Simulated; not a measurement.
# Y3C: which structure is lowest, part 3 of 3

Aim: relax 2 candidate structures of Y3C by the same steps and rank them by energy.

DFT PBE, scalar-relativistic, plane waves, PAW. Earlier steps stand in the parts before.

### Step 8. Coarse relaxation (candidate B)

The input, input.yaml:

```yaml
crystal:
  lattice:
    - [4.8029820534, 0.0, 0.0]
    - [0.0, 4.8029820534, 0.0]
    - [0.0, 0.0, 4.8029820534]
  atoms:
    - { symbol: "Y", position: [0.5, 0.0, 0.0] }
    - { symbol: "Y", position: [0.0, 0.5, 0.0] }
    - { symbol: "Y", position: [0.0, 0.0, 0.5] }
    - { symbol: C, position: [0.0, 0.0, 0.0] }
basis:
  ecutwfc: 420
kpoints:
  mp_grid: { grid: [4, 4, 4] }
hamiltonian:
  xc: pbe
scf:
  occupations: { method: gaussian, width: 0.1 }
  lower_state_search: "off"
output:
  forces: true
  stress: true
  eigenvalues: true
relax:
  adjacent_minimum: "off"
  f_tol: 0.04
  max_steps: 70
  cell: { stress_tol: 0.4 }
```

Launch:

```
$ dft run input.yaml --threads 1 --pin off --max-ram 2560MiB --backend cpu --events-out ev --progress --plain --runs-dir out
```

The program printed:

```text
Warning: RAYON_NUM_THREADS=1 ignored (pool sized by the plan → 1); use --threads N
Engine: dft, aarch64-unknown-linux-gnu
Pseudopotentials: kind: paw
Pseudopotential: Y, paw, valence charge 11, recommended cutoff 420 eV (normal), Y.paw
Pseudopotential: C, paw, valence charge 4, recommended cutoff 420 eV (normal), C.paw
Functional definition: PBE
  parameter kappa = 0.804
  parameter beta = 0.06672455060314922
  exchange = pbe_x(kappa = kappa, mu = beta*pi^2/3)
  correlation = pbe_c(beta = beta)
Crystal: 4 atoms, lattice volume = 110.798 Å³
Basis set: ecut = 420 eV, 2109 PW (Γ), exchange–correlation on 72×72×72 points (8 copies of the dense FFT grid, shifted against one another)
Bands: 23, of which v1, the nominal top of the filled ones, is band 19 counted from 1 (18 counted from 0)
Symmetry: 48 space group operations
Space group: Pm-3m (ITA 221), of the structure as read, at distance tolerance 4.8e-5 Å
k-points: 10 of 64
Non-local potential: Y, projectors of the file, l = 0: 3, l = 1: 2, l = 2: 2, l = 3: 1
Non-local potential: C, projectors of the file, l = 0: 2, l = 1: 2, l = 2: 1
PAW form: soft (Blöchl's): semilocal exchange-correlation on the pseudo side does not see the compensation charge
PAW one-centre angular grid: Y, 590 points (default); XC on 64 Gauss nodes
PAW one-centre angular grid: C, 110 points (default); XC on 64 Gauss nodes
Initial density: superposition of atomic densities (neutral atoms: chi_scale 0, normalization atom), corrected by the library's trained network
Initial wavefunctions: pseudopotential atomic-orbital guess
Functional: x = pbe(κ = 0.804, μ = 0.2195149727645171), c = pbe(β = 0.06672455060314922)
SCF iter   1: F=—  HF=-11795.916249 eV  |F-HF|=—  |Δ(HF+E_count)|=         —  Δρ=6.03e-3  dr2=3.96e-2  ethr=1.77e-3  ⟨swp⟩=4.6  Hψ=960  notcnv=0
preconditioner: auto → Kerker (q_TF=auto, 2.272 Å⁻¹)  [metal: Δε(μ)=0.057 eV  Ē_g=3.961 eV  σ=0.100 eV  W_gap=0.31  n_scr=26 (ndim 8)  ℏωp=12.7 eV  f_vac=0.000  D(μ)=5.29/eV (n_scr^D=56)]
SCF iter   2: F=—  HF=-11795.913611 eV  |F-HF|=—  |Δ(HF+E_count)|=   2.64e-3  Δρ=3.60e-3  dr2=1.66e-2  ethr=1.07e-4  ⟨swp⟩=2.2  Hψ=370  notcnv=0
SCF iter   3: F=—  HF=-11795.913862 eV  |F-HF|=—  |Δ(HF+E_count)|=   2.50e-4  Δρ=1.61e-3  dr2=3.80e-3  ethr=4.50e-5  ⟨swp⟩=2.1  Hψ=265  notcnv=0
SCF iter   4: F=—  HF=-11795.913390 eV  |F-HF|=—  |Δ(HF+E_count)|=   4.72e-4  Δρ=3.63e-4  dr2=1.16e-4  ethr=1.03e-5  ⟨swp⟩=2.0  Hψ=297  notcnv=0
SCF iter   5: F=—  HF=-11795.913409 eV  |F-HF|=—  |Δ(HF+E_count)|=   1.85e-5  Δρ=6.17e-5  dr2=3.60e-6  ethr=3.14e-7  ⟨swp⟩=2.5  Hψ=352  notcnv=0
SCF iter   6: F=—  HF=-11795.913396 eV  |F-HF|=—  |Δ(HF+E_count)|=   1.23e-5  Δρ=1.49e-5  dr2=2.15e-7  ethr=9.74e-9  ⟨swp⟩=2.4  Hψ=340  notcnv=0
SCF iter   7: F=-11795.913396 eV  HF=-11795.913396 eV  |F-HF|=3.80e-9  |Δ(HF+E_count)|=   2.12e-7  Δρ=2.70e-6  dr2=1.20e-8  ethr=2.70e-10  ⟨swp⟩=4.8  Hψ=818  notcnv=0
the search or the solves at the SCF's close seem to have found levels that the self-consistency loop had missed (the run counts 1). By its estimate they hold under 1e-12 electrons; where the run keeps them, the occupations were computed again with them
SCF 1 converged in 7 iterations: F = -11795.913396 eV  dr2 = 1.20e-8
relax step   1: F+E_penalty+E_count = -11795.91339644 eV  Δ(F+E_penalty+E_count) = +0.000e0 eV  max|allowed force component| = 7.396e-30 eV/Å  Δτ_max = 0.0000 Å  P = +5.299 GPa  Ω = 110.798 Å³  (7 SCF iters, dr2 threshold 1.00e-7 eV, accepted)
Crystal: 4 atoms, lattice volume = 127.848 Å³
Basis set: ecut = 420 eV, 2517 PW (Γ), exchange–correlation on 72×72×72 points (8 copies of the dense FFT grid, shifted against one another)
Initial density: handed on by an earlier stage of this run
Initial wavefunctions: those handed on with the density
iter 1 solved again at ethr=2.85e-3 eV; its pass at ethr=3.10e-3 eV (dr2=1.05e0 eV) is discarded
SCF iter   1: F=—  HF=-11796.176729 eV  |F-HF|=—  |Δ(HF+E_count)|=         —  Δρ=1.87e-2  dr2=1.06e0  ethr=2.85e-3  ⟨swp⟩=1.0  Hψ=1251  notcnv=0
preconditioner: auto → Kerker (q_TF=auto, 2.219 Å⁻¹)  [metal: Δε(μ)=0.087 eV  Ē_g=3.462 eV  σ=0.100 eV  W_gap=0.46  n_scr=26 (ndim 8)  ℏωp=11.8 eV  f_vac=0.000  D(μ)=4.67/eV (n_scr^D=32)]
SCF iter   2: F=—  HF=-11795.995464 eV  |F-HF|=—  |Δ(HF+E_count)|=   1.81e-1  Δρ=3.91e-3  dr2=5.93e-2  ethr=2.85e-3  ⟨swp⟩=2.0  Hψ=317  notcnv=0
SCF iter   3: F=—  HF=-11795.985775 eV  |F-HF|=—  |Δ(HF+E_count)|=   9.69e-3  Δρ=2.51e-3  dr2=3.00e-2  ethr=1.60e-4  ⟨swp⟩=1.0  Hψ=310  notcnv=0
SCF iter   4: F=—  HF=-11795.975936 eV  |F-HF|=—  |Δ(HF+E_count)|=   9.84e-3  Δρ=5.41e-4  dr2=1.05e-3  ethr=8.11e-5  ⟨swp⟩=2.1  Hψ=283  notcnv=0
SCF iter   5: F=—  HF=-11795.975825 eV  |F-HF|=—  |Δ(HF+E_count)|=   1.11e-4  Δρ=2.21e-4  dr2=1.60e-4  ethr=2.84e-6  ⟨swp⟩=2.1  Hψ=306  notcnv=0
SCF iter   6: F=—  HF=-11795.975849 eV  |F-HF|=—  |Δ(HF+E_count)|=   2.42e-5  Δρ=6.76e-5  dr2=1.15e-5  ethr=4.33e-7  ⟨swp⟩=2.0  Hψ=252  notcnv=0
SCF iter   7: F=—  HF=-11795.975852 eV  |F-HF|=—  |Δ(HF+E_count)|=   2.89e-6  Δρ=1.99e-5  dr2=5.57e-7  ethr=3.10e-8  ⟨swp⟩=2.0  Hψ=270  notcnv=0
SCF iter   8: F=-11795.975853 eV  HF=-11795.975853 eV  |F-HF|=1.10e-8  |Δ(HF+E_count)|=   6.37e-7  Δρ=5.18e-6  dr2=5.09e-8  ethr=1.08e-9  ⟨swp⟩=5.0  Hψ=886  notcnv=0
SCF 2 converged in 8 iterations: F = -11795.975853 eV  dr2 = 5.09e-8
relax step   2: F+E_penalty+E_count = -11795.97585265 eV  Δ(F+E_penalty+E_count) = -6.246e-2 eV  max|allowed force component| = 7.313e-30 eV/Å  Δτ_max = 0.0000 Å  P = -3.125 GPa  Ω = 127.848 Å³  energy of the carried Pulay correction = -4.429e-3 eV  (8 SCF iters, dr2 threshold 4.00e-7 eV, accepted)
Crystal: 4 atoms, lattice volume = 120.945 Å³
Basis set: ecut = 420 eV, 2373 PW (Γ), exchange–correlation on 72×72×72 points (8 copies of the dense FFT grid, shifted against one another)
iter 1 solved again at ethr=3.12e-4 eV; its pass at ethr=3.10e-3 eV (dr2=1.15e-1 eV) is discarded
SCF iter   1: F=—  HF=-11796.078492 eV  |F-HF|=—  |Δ(HF+E_count)|=         —  Δρ=6.45e-3  dr2=1.17e-1  ethr=3.12e-4  ⟨swp⟩=1.0  Hψ=1253  notcnv=0
preconditioner: auto → Kerker (q_TF=auto, 2.240 Å⁻¹)  [metal: Δε(μ)=0.018 eV  Ē_g=3.912 eV  σ=0.100 eV  W_gap=0.10  n_scr=26 (ndim 8)  ℏωp=12.2 eV  f_vac=0.000  D(μ)=6.56/eV (n_scr^D=80)]
SCF iter   2: F=—  HF=-11796.057752 eV  |F-HF|=—  |Δ(HF+E_count)|=   2.07e-2  Δρ=1.37e-3  dr2=7.35e-3  ethr=3.12e-4  ⟨swp⟩=2.0  Hψ=279  notcnv=0
SCF iter   3: F=—  HF=-11796.056479 eV  |F-HF|=—  |Δ(HF+E_count)|=   1.27e-3  Δρ=8.98e-4  dr2=3.50e-3  ethr=1.99e-5  ⟨swp⟩=1.0  Hψ=238  notcnv=0
SCF iter   4: F=—  HF=-11796.055331 eV  |F-HF|=—  |Δ(HF+E_count)|=   1.15e-3  Δρ=1.94e-4  dr2=1.16e-4  ethr=9.45e-6  ⟨swp⟩=2.0  Hψ=277  notcnv=0
SCF iter   5: F=—  HF=-11796.055334 eV  |F-HF|=—  |Δ(HF+E_count)|=   3.31e-6  Δρ=7.85e-5  dr2=1.40e-5  ethr=3.14e-7  ⟨swp⟩=2.1  Hψ=308  notcnv=0
SCF iter   6: F=—  HF=-11796.055334 eV  |F-HF|=—  |Δ(HF+E_count)|=   4.77e-7  Δρ=2.66e-5  dr2=1.31e-6  ethr=3.79e-8  ⟨swp⟩=2.0  Hψ=271  notcnv=0
SCF iter   7: F=-11796.055334 eV  HF=-11796.055334 eV  |F-HF|=1.04e-8  |Δ(HF+E_count)|=   3.02e-7  Δρ=7.96e-6  dr2=1.08e-7  ethr=1.08e-9  ⟨swp⟩=5.1  Hψ=906  notcnv=0
SCF 3 converged in 7 iterations: F = -11796.055334 eV  dr2 = 1.08e-7
relax step   3: F+E_penalty+E_count = -11796.05533426 eV  Δ(F+E_penalty+E_count) = -7.948e-2 eV  max|allowed force component| = 2.383e-30 eV/Å  Δτ_max = 0.0000 Å  P = -0.363 GPa  Ω = 120.945 Å³  energy of the carried Pulay correction = -2.714e-3 eV  (7 SCF iters, dr2 threshold 4.00e-7 eV, accepted)
Initial wavefunctions: pseudopotential atomic-orbital guess (no wavefunctions were taken with the density)
iter 1 solved again at ethr=3.24e-8 eV; its pass at ethr=3.10e-3 eV (dr2=1.20e-5 eV) is discarded
SCF iter   1: F=—  HF=-11796.059228 eV  |F-HF|=—  |Δ(HF+E_count)|=         —  Δρ=1.77e-4  dr2=1.02e-5  ethr=3.24e-8  ⟨swp⟩=3.8  Hψ=1720  notcnv=0
preconditioner: auto → Kerker (q_TF=auto, 2.240 Å⁻¹)  [metal: Δε(μ)=0.005 eV  Ē_g=3.785 eV  σ=0.100 eV  W_gap=0.03  n_scr=26 (ndim 8)  ℏωp=12.2 eV  f_vac=0.000  D(μ)=5.76/eV (n_scr^D=56)]
SCF iter   2: F=—  HF=-11796.059257 eV  |F-HF|=—  |Δ(HF+E_count)|=   2.84e-5  Δρ=8.72e-5  dr2=1.29e-6  ethr=2.75e-8  ⟨swp⟩=2.0  Hψ=284  notcnv=0
SCF iter   3: F=—  HF=-11796.059262 eV  |F-HF|=—  |Δ(HF+E_count)|=   5.72e-6  Δρ=3.71e-5  dr2=2.32e-7  ethr=3.47e-9  ⟨swp⟩=2.0  Hψ=274  notcnv=0
SCF iter   4: F=—  HF=-11796.059264 eV  |F-HF|=—  |Δ(HF+E_count)|=   1.06e-6  Δρ=1.31e-6  dr2=2.60e-9  ethr=6.92e-12  ⟨swp⟩=3.9  Hψ=1002  notcnv=0
SCF iter   5: F=-11796.059264 eV  HF=-11796.059264 eV  |F-HF|=1.46e-11  |Δ(HF+E_count)|=   2.54e-9  Δρ=4.10e-7  dr2=4.37e-10  ethr=6.92e-12  ⟨swp⟩=4.0  Hψ=712  notcnv=0
SCF 4 converged in 5 iterations: F = -11796.059264 eV  dr2 = 4.37e-10
relax step   4: F+E_penalty+E_count = -11796.05926354 eV  Δ(F+E_penalty+E_count) = -3.929e-3 eV  max|allowed force component| = 5.682e-30 eV/Å  Δτ_max = 0.0000 Å  P = -0.320 GPa  Ω = 120.945 Å³  stress off target by 3.20e-1 GPa  SCF on the basis re-selected at this cell (its energy is not comparable with the rows above)  (5 SCF iters)
basis re-selected at this cell: Δ(F+E_penalty+E_count) = -3.929e-3 eV, ΔP = +0.043 GPa vs the last step (what re-selecting the basis moved, of the pressure what is left beyond the Pulay correction that the steps carried, after the strain that the cell walked since its last selection, with what the two solves' SCF thresholds leave and, on support functions, any second-order correction that the steps lacked; it is no measure of the basis error at this ecutwfc). This SCF's stress stands 3.20e-1 GPa from its target on what of the cell is left free (relax.cell.stress_tol is 4.00e-1 GPa) and its largest allowed force component is 5.68e-30 eV/Å (relax.f_tol is 4.00e-2 eV/Å): within both
SCF converged after 5 iterations
Free energy (F): -11796.059264 eV
Harris-Foulkes:  -11796.059264 eV  (|F-HF|=1.46e-11)
Internal energy: -11796.030468 eV  (E = F + TS)
E sigma→0 (E₀):  -11796.044866 eV
Entropy (-TS):   -0.028795 eV (-7.199 meV/atom)
Fermi energy:    7.794696 eV
--- Per-component energies (eV) ---
  E_band       = -418.326318
  E_kinetic    = 1000.280289
  E_local      = -2452.364061  (includes V_loc(G=0)·N_el)
  E_nonlocal   = 176.538503
  E_hartree    = 838.606445
  E_xc         = -566.368166
  E_vxc        = -654.488242  (∫ρ·V_xc dr)
  E_paw        = -8574.581140  (= ΣΔE_a)
  E_vpaw       = -165.505270  (= ΣTr[D̂ρ^β])
  E_aug_tail   = 0.000016  (compensation charges beyond the density's cutoff)
  E_ewald      = -2218.142354
  E_smearing   = -0.028795  (= −TS)
  E_closure    = -0.000000  (closes the sum)
  Σ components = -11796.059264   (vs F -11796.059264, Δ=0.00e0)
--- Forces (eV/Å), atoms counted from 1 ---
  atom   1  Y     -0.00000000     0.00000000     0.00000000
  atom   2  Y      0.00000000    -0.00000000     0.00000000
  atom   3  Y     -0.00000000     0.00000000    -0.00000000
  atom   4  C      0.00000000    -0.00000000    -0.00000000
  max |Σ_I F_I| component: 6.72e-30 eV/Å
--- Stress (GPa, compression-positive) ---
       -0.319909       0.000000       0.000000
        0.000000      -0.319909       0.000000
       -0.000000       0.000000      -0.319909
  P = ⅓ Tr σ = -0.3199 GPa (-3.199 kbar)
--- Band table (eV; the first three rows and the last of 10) ---
  k-point 0: bands = ["-35.0810", "-34.9889", "-34.9889", "-15.3120", "-15.3120", "-15.3120", "-15.0649", "-15.0649", "-15.0649", "-14.7847", "-14.7847", "-14.7847", "-2.4820", "4.5991", "6.9786", "6.9786", "6.9786", "7.0991", "7.0991", "7.3542", "7.3542", "7.3542", "10.8203"]
  k-point 1: bands = ["-35.0692", "-35.0006", "-34.9888", "-15.2736", "-15.2736", "-15.2566", "-15.0787", "-15.0787", "-15.0694", "-14.8659", "-14.8118", "-14.8118", "-2.1874", "4.9019", "5.8681", "6.5301", "6.5301", "7.1220", "7.5005", "7.5927", "7.8993", "7.8993", "10.3097"]
  k-point 2: bands = ["-35.0503", "-35.0195", "-34.9887", "-15.2193", "-15.2193", "-15.1595", "-15.1071", "-15.1071", "-15.0739", "-14.9886", "-14.8402", "-14.8402", "-1.8474", "4.5759", "6.1025", "6.3177", "6.3177", "6.5414", "7.6802", "8.1596", "8.1596", "8.3921", "9.5386"]
  k-point 9: bands = ["-35.0190", "-35.0190", "-35.0190", "-15.5079", "-15.3126", "-15.3126", "-15.3126", "-14.9097", "-14.9097", "-14.9097", "-14.7029", "-14.7029", "-0.5312", "3.9492", "3.9492", "3.9492", "6.5787", "8.9743", "8.9743", "8.9743", "9.0481", "9.0481", "9.0481"]
--- Relaxed structure (3 steps of the walk, 3 accepted, 1 SCFs on fresh bases) ---
  F+E_penalty+E_count = -11796.05926354 eV   max|allowed force component| = 5.682e-30 eV/Å   (the final SCF, on the basis selected at the relaxed cell)
  cell:  # Å, volume = 120.9446 Å³
    - [4.9453327234338955, 2.287041808959842e-34, 1.6691392851356043e-33]
    - [4.8549484014761565e-34, 4.9453327234338955, 0.0]
    - [1.4123486258839727e-33, 0.0, 4.9453327234338955]
  atoms:
    - { symbol: Y, position: [0.5, -2.6105878118491774e-38, 1.9579408609560707e-38] }
    - { symbol: Y, position: [-7.342278211038565e-38, 0.5, -6.52646953247192e-39] }
    - { symbol: Y, position: [4.894852230654073e-39, -1.957940860425379e-38, 0.5] }
    - { symbol: C, position: [-4.389050761415529e-37, 9.137057341129937e-38, -1.957940859741576e-38] }
```

It took 8.9 s on 1 thread of Arm Neoverse V1, shared host; peak memory 0.35 GiB.

Relaxation path:

```
step  E - E(step 1) (eV/cell)  largest force component (eV/Å)  pressure (GPa)  volume (Å³)
   1                   0.0000                          0.0000            5.30       110.80
   2                  -0.0625                          0.0000           -3.12       127.85
   3                  -0.1419                          0.0000           -0.36       120.94
   4                  -0.1459                          0.0000           -0.32       120.94
```

Step 1 is the start. Step 4 repeats the geometry before it on a plane-wave basis chosen anew for that cell, so its energy need not be comparable with the rows above.

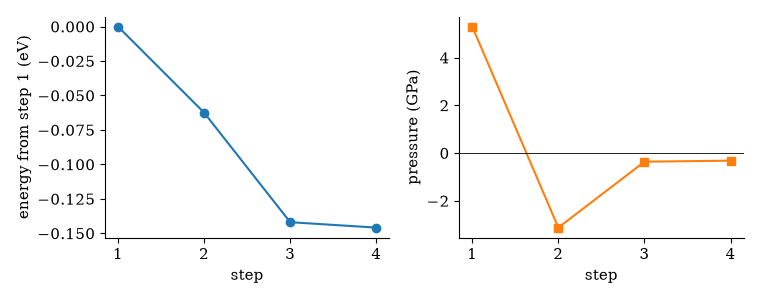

Energy and pressure along the relaxation.

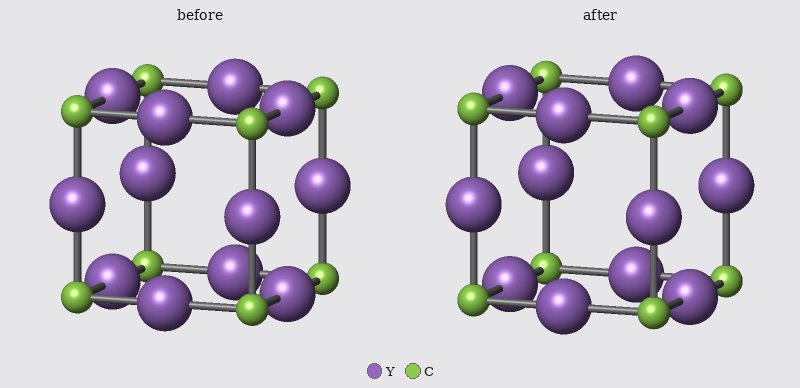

Before and after, at one scale.

|  | before | after | change |
| --- | --- | --- | --- |
| a (Å) | 4.803 | 4.945 | +3.0 % |
| b (Å) | 4.803 | 4.945 | +3.0 % |
| c (Å) | 4.803 | 4.945 | +3.0 % |
| volume (Å³/atom) | 27.70 | 30.24 | +9.2 % |
| shortest distance (Å) | 2.401 | 2.473 | +3.0 % |
| space group (0.01 Å) | Pm-3m | Pm-3m | same |

The run keeps the 48 symmetry operations of the start, so it could not have lowered the symmetry.

### Step 9. Full relaxation (candidate B)

The input, input.yaml:

```yaml
crystal:
  lattice:
    - [4.9453327234, 0.0, 0.0]
    - [0.0, 4.9453327234, 0.0]
    - [0.0, 0.0, 4.9453327234]
  atoms:
    - { symbol: "Y", position: [0.5, 0.0, 0.0] }
    - { symbol: "Y", position: [0.0, 0.5, 0.0] }
    - { symbol: "Y", position: [0.0, 0.0, 0.5] }
    - { symbol: C, position: [0.0, 0.0, 0.0] }
basis:
  ecutwfc: 420
kpoints:
  mp_grid: { grid: [10, 10, 10] }
hamiltonian:
  xc: pbe
scf:
  occupations: { method: gaussian, width: 0.1 }
output:
  forces: true
  stress: true
  eigenvalues: true
relax:
  adjacent_minimum: "off"
  f_tol: 0.01
  max_steps: 80
  cell: { stress_tol: 0.05 }
```

Launch:

```
$ dft run input.yaml --threads 1 --pin off --max-ram 2560MiB --backend cpu --events-out ev --progress --plain --runs-dir out
```

The program printed, shortened:

```text
Warning: RAYON_NUM_THREADS=1 ignored (pool sized by the plan → 1); use --threads N
[...]
Pseudopotentials: kind: paw
Pseudopotential: Y, paw, valence charge 11, recommended cutoff 420 eV (normal), Y.paw
Pseudopotential: C, paw, valence charge 4, recommended cutoff 420 eV (normal), C.paw
Functional definition: PBE
[...]
Crystal: 4 atoms, lattice volume = 120.945 Å³
[...]
  cell:  # Å, volume = 120.3449 Å³
    - [4.9371455280105385, -8.024708101613482e-35, 6.419766481290786e-35]
    - [1.1234591342258874e-34, 4.9371455280105385, 0.0]
    - [6.419766481290786e-35, 0.0, 4.9371455280105385]
  atoms:
    - { symbol: Y, position: [0.5, 1.8447422029056334e-47, -5.902800862238614e-48] }
    - { symbol: Y, position: [2.3615212596019595e-47, 0.5, -1.7709860775573365e-47] }
    - { symbol: Y, position: [-1.1806938106832274e-47, -1.9923593372520036e-47, 0.5] }
    - { symbol: C, position: [-3.2468078088551167e-46, 1.8447771641222252e-47, 1.1806573850382243e-47] }
```

It took 41 s on 1 thread of Arm Neoverse V1, shared host; peak memory 0.43 GiB.

Step by step:

| step | energy from step 1 (eV/cell) | largest force component (eV/Å) | pressure (GPa) | volume (Å³) |
| --- | --- | --- | --- | --- |
| 1 | 0.0000 | 0.0000 | -0.28 | 120.94 |
| 2 | 0.0000 | 0.0000 | 0.37 | 119.55 |
| 3 | -0.0007 | 0.0000 | 0.00 | 120.34 |
| 4 | -0.0005 | 0.0000 | 0.00 | 120.34 |

Step 1 is the start. Step 4 repeats the geometry before it on a plane-wave basis chosen anew for that cell, so its energy need not be comparable with the rows above. Step 2 was tried and not accepted.

|  | before | after | change |
| --- | --- | --- | --- |
| a (Å) | 4.945 | 4.937 | -0.2 % |
| b (Å) | 4.945 | 4.937 | -0.2 % |
| c (Å) | 4.945 | 4.937 | -0.2 % |
| volume (Å³/atom) | 30.24 | 30.09 | -0.5 % |
| shortest distance (Å) | 2.473 | 2.469 | -0.2 % |
| space group (0.01 Å) | Pm-3m | Pm-3m | same |

The run keeps the 48 symmetry operations of the start, so it could not have lowered the symmetry.

### Step 10. Variant: mp_grid.shift [0.5, 0.5, 0.5], lower_state_search standard

The input, input.yaml:

```yaml
crystal:
  lattice:
    - [4.937145528, 0.0, 0.0]
    - [0.0, 4.937145528, 0.0]
    - [0.0, 0.0, 4.937145528]
  atoms:
    - { symbol: "Y", position: [0.5, 0.0, 0.0] }
    - { symbol: "Y", position: [0.0, 0.5, 0.0] }
    - { symbol: "Y", position: [0.0, 0.0, 0.5] }
    - { symbol: C, position: [0.0, 0.0, 0.0] }
basis:
  ecutwfc: 420
kpoints:
  mp_grid: { grid: [10, 10, 10], shift: [0.5, 0.5, 0.5] }
hamiltonian:
  xc: pbe
scf:
  occupations: { method: gaussian, width: 0.1 }
  lower_state_search: standard
output:
  forces: true
  eigenvalues: true
  stress: true
```

Launch:

```
$ dft run input.yaml --threads 1 --pin off --max-ram 2560MiB --backend cpu --events-out ev --progress --plain --runs-dir out
```

The program printed, shortened:

```text
Warning: RAYON_NUM_THREADS=1 ignored (pool sized by the plan → 1); use --threads N
[...]
Pseudopotentials: kind: paw
Pseudopotential: Y, paw, valence charge 11, recommended cutoff 420 eV (normal), Y.paw
Pseudopotential: C, paw, valence charge 4, recommended cutoff 420 eV (normal), C.paw
Functional definition: PBE
[...]
Crystal: 4 atoms, lattice volume = 120.345 Å³
[...]
  atom   1  Y      0.00000000    -0.00000000    -0.00000000
  atom   2  Y      0.00000000     0.00000000     0.00000000
  atom   3  Y      0.00000000     0.00000000    -0.00000000
  atom   4  C     -0.00000000     0.00000000     0.00000000
[...]
--- Stress (GPa, compression-positive) ---
       -0.015028      -0.000000      -0.000000
       -0.000000      -0.015028       0.000000
        0.000000       0.000000      -0.015028
  P = ⅓ Tr σ = -0.0150 GPa (-0.150 kbar)
--- Band table (eV; the first three rows and the last of 35) ---
[... band rows left out ...]
[...]
```

Run time: 5.8 s. Hardware: 1 thread of Arm Neoverse V1, shared host; peak memory 0.38 GiB.

```
    run     ending  energy change  pressure (GPa)  gap (eV)  force (eV/Å)  cycles   time
 step 9  converged              0             0.0      0.00          0.00       -   41 s
variant  converged  -0.8 meV/atom             0.0      0.00          0.00       7  5.8 s
```

Changing the k-point mesh and search for lower states moves the energy by -0.8 meV/atom.

### Step 11. Results

This closing draws on all 3 parts.

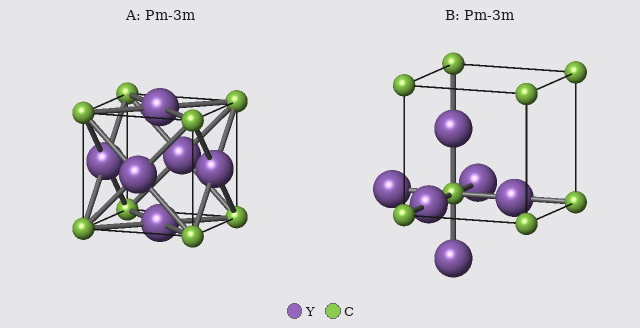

The relaxed structures, one cell each, at one scale.

Formation energies count from the elements, computed with the same settings in runs not shown here.

| candidate | start | space group at the end | atoms | volume (Å³/atom) | energy above the lowest (meV/atom) | gap on the mesh (eV) | formation energy (eV/atom) |
| --- | --- | --- | --- | --- | --- | --- | --- |
| B | anti-ReO3 type (Pm-3m, No. 221) | Pm-3m | 4 | 30.09 | 0.0 | 0.00 | +0.230 |
| A | Cu3Au (L1_2) type (Pm-3m, No. 221) | Pm-3m | 4 | 21.37 | 679.0 | 0.00 | +0.909 |

What this shows: B (Pm-3m) is lowest, 679 meV/atom under A. The ranking holds among these candidates alone. The lowest formation energy here, +0.23 eV/atom, is positive, so the elements lie lower than the structures tried; another structure of the compound can lie lower.
